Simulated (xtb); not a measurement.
# GePNH5Cl: geometry relaxation (part 1 of 4)

System: GePNH5Cl, SMILES [NH2][GeH]([PH2])[Cl].
Method: GFN2-xTB (xtb 6.7.1).

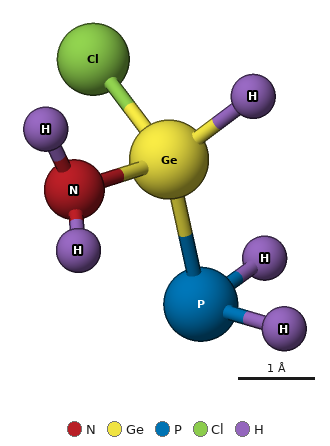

Figure 1. The input geometry (ball-and-stick view, seen at a tilt). Sticks mark near contacts.

Input (coord):
```
$coord
     -1.073780178535      2.865712976211     -0.397466095793  n
      0.103708169719     -0.460582948355     -0.918387999307  ge
     -0.249821793676     -2.483818223686      2.791106588811  p
     -2.370472450731     -1.870998938731     -3.540912120540  cl
     -0.639577806880      3.895764892222      1.110762118794  h
     -1.154358100489      4.142525329576     -1.984968321307  h
      2.657143903836     -0.204166010505     -2.344356435688  h
      0.562760439914     -4.814171788790      1.796694907510  h
      2.343354880842     -1.655362290650      3.544861648140  h
$end
```

File input.inp:
```
$chrg 0
$spin 0
$opt
   engine=lbfgs
$end
```

Machine: 1 thread of Intel Xeon @ 2.50GHz (Skylake/Cascade Lake), 189 GiB of memory available, shared host.

Run as:
```bash
xtb coord -I input.inp -o tight > coord.out
```

Log:
```
* xtb version 6.7.1
   ID    Z sym.   atoms
    1    7 n      1
    2   32 ge     2
    3   15 p      3
    4   17 cl     4
    5    1 h      5-9

           -------------------------------------------------
          |                Calculation Setup                |
           -------------------------------------------------

          program call               : xtb coord -I input.inp -o tight
          coordinate file            : coord
          omp threads                :                     1

           -------------------------------------------------
          |                 G F N 2 - x T B                 |
           -------------------------------------------------

      * Hamiltonian:
        H0-scaling (s, p, d)           1.850000    2.230000    2.230000
        zeta-weighting                 0.500000
      * Dispersion:
        s8                             2.700000
        a1                             0.520000
        a2                             5.000000
        s9                             5.000000
      * Repulsion:
        kExp                           1.500000    1.000000
        rExp                           1.000000
      * Coulomb:
        alpha                          2.000000
        third order                    shell-resolved
        anisotropic                    true
        a3                             3.000000
        a5                             4.000000
        cn-shift                       1.200000
        cn-exp                         4.000000
        max-rad                        5.000000

          ...................................................
          :                      SETUP                      :
          :.................................................:
          :  # basis functions                  39          :
          :  # atomic orbitals                  36          :
          :  # shells                           16          :
          :  # electrons                        26          :
          :  max. iterations                   250          :
          :  Hamiltonian                  GFN2-xTB          :
          :  restarted?                      false          :
          :  GBSA solvation                  false          :
          :  PC potential                    false          :
          :  electronic temp.          300.0000000     K    :
          :  accuracy                    1.0000000          :
          :  -> integral cutoff          0.2500000E+02      :
          :  -> integral neglect         0.1000000E-07      :
          :  -> SCF convergence          0.1000000E-05 Eh   :
          :  -> wf. convergence          0.1000000E-03 e    :
          :  Broyden damping             0.4000000          :
          :  net charge                          0          :
          :  unpaired electrons                  0          :
          ...................................................

 iter      E             dE          RMSdq      gap      omega  full diag
   1    -14.0939764 -0.140940E+02  0.873E+00    3.10       0.0  T
   2    -13.7519551  0.342021E+00  0.125E+01    4.18       1.0  T
   3    -14.5501787 -0.798224E+00  0.461E+00    4.58       1.0  T
   4    -14.5578953 -0.771658E-02  0.289E+00    4.34       1.0  T
   5    -14.5742560 -0.163607E-01  0.371E-01    4.16       1.0  T
   6    -14.5741236  0.132350E-03  0.320E-01    4.25       1.0  T
   7    -14.5743736 -0.250018E-03  0.930E-02    4.24       1.0  T
   8    -14.5743870 -0.133274E-04  0.532E-02    4.25       1.0  T
   9    -14.5743949 -0.794072E-05  0.323E-02    4.25       1.0  T
  10    -14.5743973 -0.238762E-05  0.185E-02    4.25       1.8  T
  11    -14.5743984 -0.114410E-05  0.799E-03    4.25       4.2  T
  12    -14.5743987 -0.246925E-06  0.319E-03    4.25      10.5  T
  13    -14.5743987 -0.218518E-07  0.242E-03    4.25      13.8  T
  14    -14.5743987 -0.152581E-07  0.109E-03    4.25      30.5  T
  15    -14.5743987 -0.420713E-08  0.309E-04    4.25     107.8  T
  16    -14.5743987 -0.646665E-10  0.993E-05    4.25     335.8  T

   *** convergence criteria satisfied after 16 iterations ***

         #    Occupation            Energy/Eh            Energy/eV
      -------------------------------------------------------------
         1        2.0000           -1.0442852             -28.4164
       ...           ...                  ...                  ...
         7        2.0000           -0.4708522             -12.8125
         8        2.0000           -0.4575462             -12.4505
         9        2.0000           -0.4448023             -12.1037
        10        2.0000           -0.4346760             -11.8281
        11        2.0000           -0.4251018             -11.5676
        12        2.0000           -0.4020129             -10.9393
        13        2.0000           -0.3812381             -10.3740 (HOMO)
        14                         -0.2250172              -6.1230 (LUMO)
        15                         -0.2130835              -5.7983
        16                         -0.1317916              -3.5862
        17                         -0.1139125              -3.0997
        18                         -0.0710648              -1.9338
       ...                                ...                  ...
        36                          1.4236582              38.7397
      -------------------------------------------------------------
                  HL-Gap            0.1562209 Eh            4.2510 eV
             Fermi-level           -0.3031277 Eh           -8.2485 eV

 SCC (total)                   0 d,  0 h,  0 min,  0.063 sec
 SCC setup                      ...        0 min,  0.000 sec (  0.297%)
 Dispersion                     ...        0 min,  0.000 sec (  0.108%)
 classical contributions        ...        0 min,  0.000 sec (  0.051%)
 integral evaluation            ...        0 min,  0.006 sec (  9.872%)
 iterations                     ...        0 min,  0.038 sec ( 59.521%)
 molecular gradient             ...        0 min,  0.019 sec ( 29.798%)
 printout                       ...        0 min,  0.000 sec (  0.313%)

         :::::::::::::::::::::::::::::::::::::::::::::::::::::
         ::                     SUMMARY                     ::
         :::::::::::::::::::::::::::::::::::::::::::::::::::::
         :: total energy             -14.510645318177 Eh    ::
         :: gradient norm              0.086705007044 Eh/a0 ::
         :: HOMO-LUMO gap              4.250988339576 eV    ::
         ::.................................................::
         :: SCC energy               -14.574389652052 Eh    ::
         :: -> isotropic ES            0.010745355513 Eh    ::
         :: -> anisotropic ES          0.000864859043 Eh    ::
         :: -> anisotropic XC          0.005141960805 Eh    ::
         :: -> dispersion             -0.006588432572 Eh    ::
         :: repulsion energy           0.063744333875 Eh    ::
         :: add. restraining           0.000000000000 Eh    ::
         :: total charge              -0.000000000000 e     ::
         :::::::::::::::::::::::::::::::::::::::::::::::::::::

      -----------------------------------------------------------
     |                       L-ANC optimizer                     |
      -----------------------------------------------------------
          low memory version by Sebastian Ehlert

          ...................................................
          :                      SETUP                      :
          :.................................................:
          :   energy convergence        0.1000000E-05 Eh    :
          :   grad. convergence         0.8000000E-03 Eh/a0 :
          :   optimization log               true           :
          :   writing optlog all                1     steps :
          :   Hessian reset                    20     steps :
          :   maximium step len.        1.0000000     a0    :
          :   LBFGS images                     20           :
          ...................................................
 * calculating model hessian...
Using Lindh-Hessian (1995)
 Shifting diagonal of input Hessian by    1.0212780199944973E-002
 Lowest  eigenvalues of input Hessian
    0.010000    0.010208    0.000000    0.000000    0.000000    0.000000
    0.000000    0.000000    0.011379    0.012139    0.012220    0.013866
    0.015892    0.017905    0.018347    0.033324    0.051056    0.071509
 Highest eigenvalues
    0.378542    0.442828    0.449780    0.628272    1.071962    1.300663

........................................................................
.............................. CYCLE    1 ..............................
........................................................................

 iter      E             dE          RMSdq      gap      omega  full diag
   1    -14.5855857 -0.145856E+02  0.120E+00    4.37       0.0  T
   2    -14.5863858 -0.800143E-03  0.788E-01    4.58       1.0  T
   3    -14.5863494  0.364477E-04  0.427E-01    4.57       1.0  T
   4    -14.5855322  0.817138E-03  0.449E-01    4.60       1.0  T
   5    -14.5864659 -0.933647E-03  0.912E-02    4.58       1.0  T
   6    -14.5864860 -0.201626E-04  0.439E-02    4.58       1.0  T
   7    -14.5864902 -0.420183E-05  0.261E-02    4.58       1.3  T
   8    -14.5864921 -0.190800E-05  0.945E-03    4.58       3.5  T
   9    -14.5864923 -0.200882E-06  0.515E-03    4.58       6.5  T
  10    -14.5864924 -0.269909E-07  0.303E-03    4.58      11.0  T
  11    -14.5864924 -0.268935E-07  0.134E-03    4.58      24.9  T
  12    -14.5864924 -0.408353E-08  0.634E-04    4.58      52.6  T
  13    -14.5864924 -0.809894E-09  0.365E-04    4.58      91.3  T
     SCC iter.                  ...        0 min,  0.025 sec
     gradient                   ...        0 min,  0.011 sec
 * total energy  :   -14.5199000 Eh     change       -0.9254718E-02 Eh
   gradient norm :     0.0335687 Eh/a0  converged?    E=F G=F D=F
   step length   :     0.2909701 a0

........................................................................
.............................. CYCLE    2 ..............................
........................................................................

 iter      E             dE          RMSdq      gap      omega  full diag
   1    -14.5972389 -0.145972E+02  0.747E-01    4.70       0.0  T
   2    -14.5973643 -0.125347E-03  0.456E-01    4.70       1.0  T
   3    -14.5972134  0.150901E-03  0.240E-01    4.70       1.0  T
   4    -14.5972448 -0.314262E-04  0.167E-01    4.69       1.0  T
   5    -14.5973910 -0.146234E-03  0.494E-02    4.69       1.0  T
   6    -14.5973957 -0.460914E-05  0.166E-02    4.69       2.0  T
   7    -14.5973958 -0.175610E-06  0.797E-03    4.69       4.2  T
   8    -14.5973960 -0.153801E-06  0.411E-03    4.69       8.1  T
   9    -14.5973960 -0.474493E-07  0.124E-03    4.69      26.9  T
  10    -14.5973960 -0.236227E-08  0.618E-04    4.69      54.0  T
  11    -14.5973960 -0.536225E-09  0.305E-04    4.69     109.3  T
     SCC iter.                  ...        0 min,  0.026 sec
     gradient                   ...        0 min,  0.011 sec
 * total energy  :   -14.5213193 Eh     change       -0.1419269E-02 Eh
   gradient norm :     0.0163926 Eh/a0  converged?    E=F G=F D=F
   step length   :     0.2220056 a0

........................................................................
.............................. CYCLE    3 ..............................
........................................................................

 iter      E             dE          RMSdq      gap      omega  full diag
   1    -14.5959046 -0.145959E+02  0.465E-01    4.71       0.0  T
   2    -14.5959159 -0.112959E-04  0.266E-01    4.70       1.0  T
   3    -14.5958708  0.450402E-04  0.117E-01    4.71       1.0  T
   4    -14.5958774 -0.654236E-05  0.872E-02    4.70       1.0  T
   5    -14.5959206 -0.432675E-04  0.120E-02    4.70       2.8  T
   6    -14.5959207 -0.995059E-07  0.533E-03    4.70       6.3  T
   7    -14.5959208 -0.316782E-07  0.272E-03    4.70      12.3  T
   8    -14.5959208 -0.177272E-07  0.145E-03    4.70      22.9  T
   9    -14.5959208 -0.554673E-08  0.678E-04    4.70      49.1  T
  10    -14.5959208 -0.920684E-09  0.276E-04    4.70     120.9  T
     SCC iter.                  ...        0 min,  0.017 sec
     gradient                   ...        0 min,  0.008 sec
 * total energy  :   -14.5216024 Eh     change       -0.2830834E-03 Eh
   gradient norm :     0.0028535 Eh/a0  converged?    E=F G=F D=F
   step length   :     0.1097190 a0

........................................................................
.............................. CYCLE    4 ..............................
........................................................................

 iter      E             dE          RMSdq      gap      omega  full diag
   1    -14.5961022 -0.145961E+02  0.956E-02    4.71       0.0  T
   2    -14.5961025 -0.286109E-06  0.627E-02    4.72       1.0  T
   3    -14.5960919  0.106053E-04  0.400E-02    4.72       1.0  T
   4    -14.5961026 -0.107627E-04  0.166E-02    4.72       2.0  T
   5    -14.5961037 -0.104191E-05  0.358E-03    4.72       9.3  T
   6    -14.5961037 -0.134227E-07  0.260E-03    4.72      12.8  T
   7    -14.5961037 -0.163481E-07  0.112E-03    4.72      29.8  T
   8    -14.5961037 -0.326205E-08  0.527E-04    4.72      63.2  T
   9    -14.5961037 -0.669429E-09  0.236E-04    4.72     141.0  T
     SCC iter.                  ...        0 min,  0.012 sec
     gradient                   ...        0 min,  0.011 sec
 * total energy  :   -14.5216271 Eh     change       -0.2467272E-04 Eh
   gradient norm :     0.0012631 Eh/a0  converged?    E=F G=F D=F
   step length   :     0.0377172 a0

........................................................................
.............................. CYCLE    5 ..............................
........................................................................

 iter      E             dE          RMSdq      gap      omega  full diag
   1    -14.5967579 -0.145968E+02  0.156E-01    4.70       0.0  T
   2    -14.5967581 -0.229026E-06  0.838E-02    4.69       1.0  T
   3    -14.5967417  0.164842E-04  0.587E-02    4.69       1.0  T
   4    -14.5967596 -0.179551E-04  0.913E-03    4.69       3.7  T
   5    -14.5967597 -0.672270E-07  0.333E-03    4.69      10.0  T
   6    -14.5967597 -0.844143E-08  0.206E-03    4.69      16.2  T
   7    -14.5967597 -0.735400E-08  0.903E-04    4.69      36.9  T
   8    -14.5967597 -0.216311E-08  0.496E-04    4.69      67.3  T
     SCC iter.                  ...        0 min,  0.012 sec
     gradient                   ...        0 min,  0.011 sec
 * total energy  :   -14.5216292 Eh     change       -0.2093608E-05 Eh
   gradient norm :     0.0019530 Eh/a0  converged?    E=F G=F D=F
   step length   :     0.0713775 a0
```

Timing: the xtb run behind this (9 atoms in its input) took 0.75 s of wall time on one thread of Intel Xeon at 2.5 GHz (Skylake/Cascade Lake). The machine was shared, so the time is rough.
